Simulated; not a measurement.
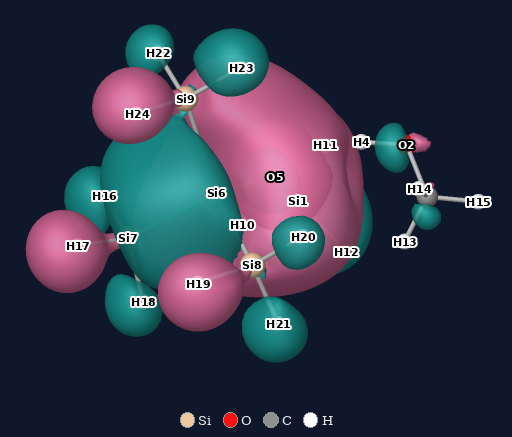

*H₁₂OSi₅···CH₄O. The LUMO at ±0.05 Å⁻³ᐟ² (teal and pink are the two phases), seen from one side.*

The product side of a reaction path; geometry: PBE0-D4/def2-TZVP.

Level of theory: RKS PBE0-D4/def2-TZVPP.

Input

```
crystal:
  periodic: [false, false, false]
  atoms:
    - {symbol: Si, position_ang: [-0.562139, -0.697093, -2.306731]}
    - {symbol: O, position_ang: [-2.907891, 0.982598, -0.727904]}
    - {symbol: C, position_ang: [-2.441880, 2.302581, -0.583351]}
    - {symbol: H, position_ang: [-2.254668, 0.391258, -0.339943]}
    - {symbol: O, position_ang: [-0.464835, -0.584157, -0.661732]}
    - {symbol: Si, position_ang: [0.725747, -0.622300, 0.500382]}
    - {symbol: Si, position_ang: [2.666566, -1.702250, -0.261835]}
    - {symbol: Si, position_ang: [1.296900, 1.568529, 1.116969]}
    - {symbol: Si, position_ang: [-0.104452, -1.760749, 2.371715]}
    - {symbol: H, position_ang: [0.622752, -1.457319, -2.792213]}
    - {symbol: H, position_ang: [-1.804521, -1.417804, -2.660127]}
    - {symbol: H, position_ang: [-0.546439, 0.657765, -2.909515]}
    - {symbol: H, position_ang: [-1.462853, 2.453698, -1.057237]}
    - {symbol: H, position_ang: [-2.369379, 2.605516, 0.468565]}
    - {symbol: H, position_ang: [-3.159781, 2.958466, -1.077241]}
    - {symbol: H, position_ang: [2.371231, -3.085663, -0.722608]}
    - {symbol: H, position_ang: [3.609530, -1.767294, 0.888495]}
    - {symbol: H, position_ang: [3.316906, -0.952665, -1.370420]}
    - {symbol: H, position_ang: [2.437585, 1.514581, 2.071769]}
    - {symbol: H, position_ang: [0.154193, 2.258906, 1.774439]}
    - {symbol: H, position_ang: [1.704334, 2.356697, -0.078531]}
    - {symbol: H, position_ang: [-0.384249, -3.186473, 2.051769]}
    - {symbol: H, position_ang: [-1.358440, -1.119153, 2.851733]}
    - {symbol: H, position_ang: [0.915683, -1.697674, 3.453650]}
basis:
  gaussian: {orbitals: def2-TZVPP}
hamiltonian: {xc: pbe0, dispersion: d4}
output: {orbitals: {seedname: orbitals}}
```

Launched as:

```sh
dft run in.yaml --threads 4 --pin off --events-out ev --progress --plain --max-ram 41984MiB --backend cuda --devices 0, --max-vram 37GiB
```

> What is the character of this orbital?

By Hirshfeld shares it lies mainly on Si6 (about 30 %), Si1 (about 10 %), Si7 (about 10 %), Si9 (about 10 %), Si8 (about 10 %) and O5 (about 5 %). Its energy is −1.29 eV.

Time and hardware: the PBE0-D4/def2-TZVPP run behind this (24 atoms in its input) took 2.3 s of wall time on one NVIDIA H100 GPU, with 4 threads of AMD EPYC 7R13. The host and GPU were shared with other jobs. The program was a development build.
